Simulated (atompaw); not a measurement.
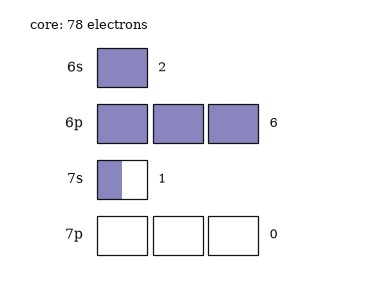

*The valence shells of the reference configuration: a box for each of the 2l + 1 orbitals, shaded by the share of the shell that is filled, with the electron count at the right.*

## Run report: Fr, pseudopotential generation

System: francium (Fr, Z = 87), core [Xe] 4f14 5d10, reference valence 6s2 6p6 7s1 7p0, valence charge 9.
Method: PAW (atompaw) potential, PBE, scalar-relativistic, made with atompaw 4.2.0.5.

**The input**
```
Fr 87
GGA-PBE scalarrelativistic loggrid 2001 logderivrange -4 5 226
7 7 5 4 0 0
7 0 1
7 1 0
0 0 0
c
c
c
c
c
v
v
c
c
c
c
v
v
c
c
c
c
3
3.00 2.80 1.95 2.15
n
n
y
0.3
n
y
0.47
n
custom polynom vanderbiltortho sinc
bessel
3.00
3.00
3.00
3.00
3.00
3.00
```

The lines that ask for output files, and the closing END, are left off the end of the input.

Hardware: 1 CPU thread, shared host.

Launched with:
```bash
atompaw < Fr.input > Fr.log
```

**Output**
```
 Completed calculations for Fr (AE)

 Exchange-correlation type: GGA, Perdew-Burke-Ernzerhof

 Radial integration grid is logarithmic
 r0 =   7.9439872E-05 h =   6.9112689E-03   n =      2001 rmax =   8.0000000E+01

 Scalar relativistic calculation

 AEatom converged in 109 iterations
   nz     =  87.00
   delta  =       1.160172401537E-14

 All Electron Orbital energies:
  n  l      occupancy      energy
  1  0      2.0000000E+00 -7.4542579E+03
  2  0      2.0000000E+00 -1.3636450E+03
  3  0      2.0000000E+00 -3.3637033E+02
  4  0      2.0000000E+00 -8.1383084E+01
  5  0      2.0000000E+00 -1.6300936E+01
  6  0      2.0000000E+00 -2.0914564E+00
  7  0      1.0000000E+00 -1.5945477E-01
  2  1      6.0000000E+00 -1.1521223E+03
  3  1      6.0000000E+00 -2.7678586E+02
  4  1      6.0000000E+00 -6.1890360E+01
  5  1      6.0000000E+00 -1.0550295E+01
  6  1      6.0000000E+00 -8.9726716E-01
  7  1      0.0000000E+00 -4.4502017E-02
  3  2      1.0000000E+01 -2.2077143E+02
  4  2      1.0000000E+01 -4.0818921E+01
  5  2      1.0000000E+01 -4.2350020E+00
  4  3      1.4000000E+01 -1.7946375E+01

 Total energy
   Total                    :   -48517.20280015064782

 ---
 Completed calculations for Fr (SC)

 Exchange-correlation type: GGA, Perdew-Burke-Ernzerhof

 Radial integration grid is logarithmic
 r0 =   7.9439872E-05 h =   6.9112689E-03   n =      2001 rmax =   8.0000000E+01

 Scalar relativistic calculation

 SCatom converged in   4 iterations
   nz     =  87.00
   delta  =       1.875750572708E-16

 Valence Electron Orbital energies:
  n  l      occupancy      energy
   6  0      2.0000000E+00 -2.0914564E+00
   7  0      1.0000000E+00 -1.5945477E-01
   6  1      6.0000000E+00 -8.9726717E-01
   7  1      0.0000000E+00 -4.4502018E-02

 Total energy
   Total                    :   -48517.20280014102900
   Valence                  :     -885.40972022558981

 PAW parameters:
       lmax =            3
         rc =    3.0016088881595420
        irc =         1526
   rc_shape =    2.8011606755910403
    rc_vloc =    1.9554798521318308
    rc_core =    2.1541519575468215
   Vloc: truncated form - Vps(r)=A.sin(qr)/r for r<rc
   Projector type: polynomial pseudization + Vanderbilt ortho.
   Sinc^2 compensation charge shape zeroed at   2.8012E+00

 Number of basis functions     6
 No.   n  nodes  l      Energy         Cp coeff         Occ
  1    6    5    0   -0.2091456E+01  0.1378673E+02  0.2000000E+01
  2    7    6    0   -0.1594548E+00  0.1160186E+03  0.1000000E+01
  3    6    4    1   -0.8972672E+00  0.9396334E+02  0.6000000E+01
  4    7    5    1   -0.4450202E-01  0.1953002E+04  0.0000000E+00
  5  999    3    2    0.3000000E+00  0.1686454E+01  0.0000000E+00
  6  999    1    3    0.4700000E+00 -0.1951039E+01  0.0000000E+00

 Eigenvalues of overlap operator (in the basis of projectors):
    1        4.67670320E-01
    2        1.39896767E+00
    3        2.59112011E+00
    4        3.11956162E+00
    5        7.87277353E+01
    6        1.72995413E+03

 Orbital leakage outside PAW augmentation regions
   orb  is_core?  %out_of_sphere
   1 0    T           0.00
   2 0    T           0.00
   3 0    T          -0.00
   4 0    T           0.00
   5 0    T           0.00
   6 0    F           3.23
   7 0    F          93.42
   2 1    T           0.00
   3 1    T          -0.00
   4 1    T          -0.00
   5 1    T           0.00
   6 1    F          16.23
   7 1    F          97.93
   3 2    T           0.00
   4 2    T           0.00
   5 2    T           0.03
   4 3    T           0.00

 Summary of PAW energies
   Total valence energy     :   -885.40972341004499
   Smooth energy            :      4.39412971142106
   One center               :   -889.80385312146609
   Smooth kinetic           :     10.00418212333678
   Vloc energy              :     -2.02407407992202
   Smooth exch-corr         :     -9.59811225552435
   One-center xc            :   -846.13760745098580
```

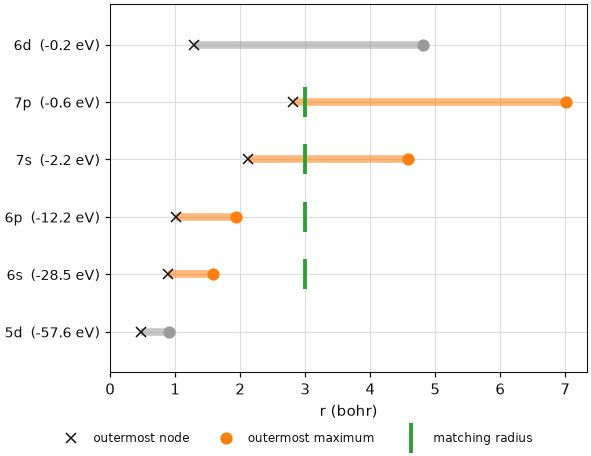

*Outer shells of the all-electron reference atom: each bar runs from the outermost node (or the nucleus) to the outermost maximum of u(r); the tick is the radius chosen for the pseudo-wave. Shells without a tick have no pseudo-wave of their own. Levels, nodes and maxima are from ld1.x, scalar-relativistic.*

- Radii against the shells: 6s: 3.00 bohr, outside the maximum; 6p: 3.00 bohr, outside the maximum; 7s: 3.00 bohr, between node and maximum; 7p: 3.00 bohr, between node and maximum.

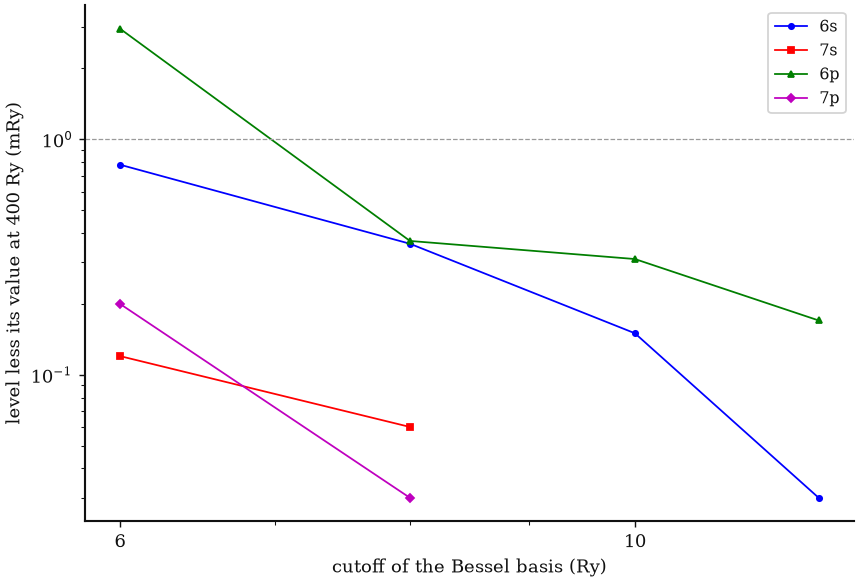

*The pseudo-atom Hamiltonian at the reference potential is diagonalised in spherical Bessel functions (20 bohr box) up to the cutoff. Curves: distance of each valence level from its value at 400 Ry.*

- Cutoffs for 10 and 1 mRy in the occupation-weighted sum of levels: 8 Ry and 15 Ry, on the ladder of cutoffs that was run.
- Hardest occupied shell: 6p: its level needs 8 Ry to come within 1 mRy, against 6 Ry or less for 7s.
- Cutoffs from which each level stays within 1 mRy: 6s: 6 Ry or less; 7s: 6 Ry or less; 6p: 8 Ry; 7p: 6 Ry or less.

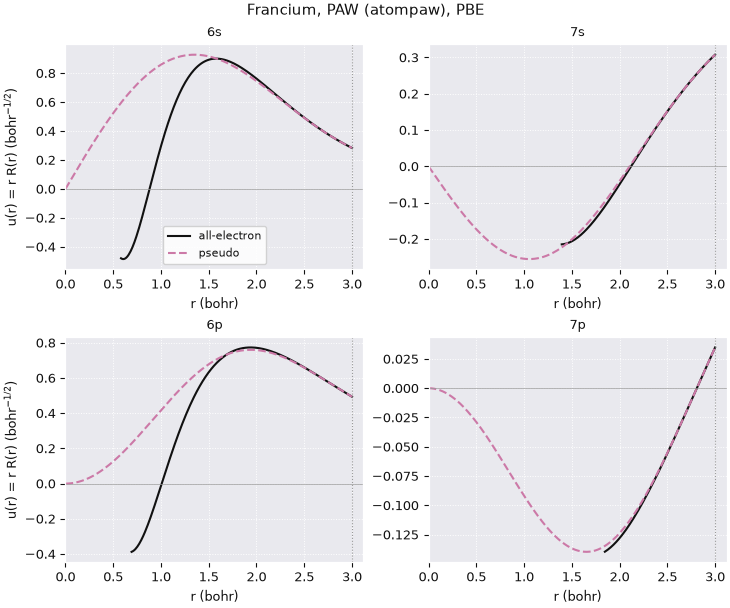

*All-electron valence functions (solid) with their pseudo partners (dashed). Dotted lines mark the matching radii. The innermost oscillations of some all-electron curves aren't drawn.*

Pseudo-waves: 6s has no node; 7s has a node at about 2.1 bohr; 6p has no node; 7p has a node at about 2.8 bohr. A node in 7s and 7p is allowed, since a lower shell of the same l is also in the valence.

**Key numbers**

- outcome: generated
- cutoffs needed: 8 Ry and 15 Ry (the cutoffs, on a coarse ladder, from which the occupation-weighted sum of valence levels, in a spherical-Bessel basis at the reference potential, stays within 10 and 1 mRy of its value at 400 Ry); ghost states and empty shells don't enter this sum
- ghost test: no ghost state below the valence levels in the s, p, d, f channels (spherical-Bessel basis up to 400 Ry, 20 bohr box)
- lowest eigenvalue of the overlap operator S in a Bessel basis (separate test): 0.4 (s channel)
- overlap eigenvalues printed by atompaw (projector basis): 0.468, 1.4, 2.59, 3.12, 78.7, 1.73e+03
- share of each valence orbital outside the PAW sphere: 6s 3 %, 7s 93 %, 6p 16 %, 7p 98 %
- range over which the phases arctan(r u′/u) at the test radius agree within 0.05 rad (a looser test near the poles than one of phase shifts): s: up to about 3.9 Ry; p: up to about 2.2 Ry; d: up to about 2.6 Ry; f: up to about 0.6 Ry
- valence energy, all-electron and PAW: −885.4097 and −885.4097 Ry
- wall time: 2.4 min
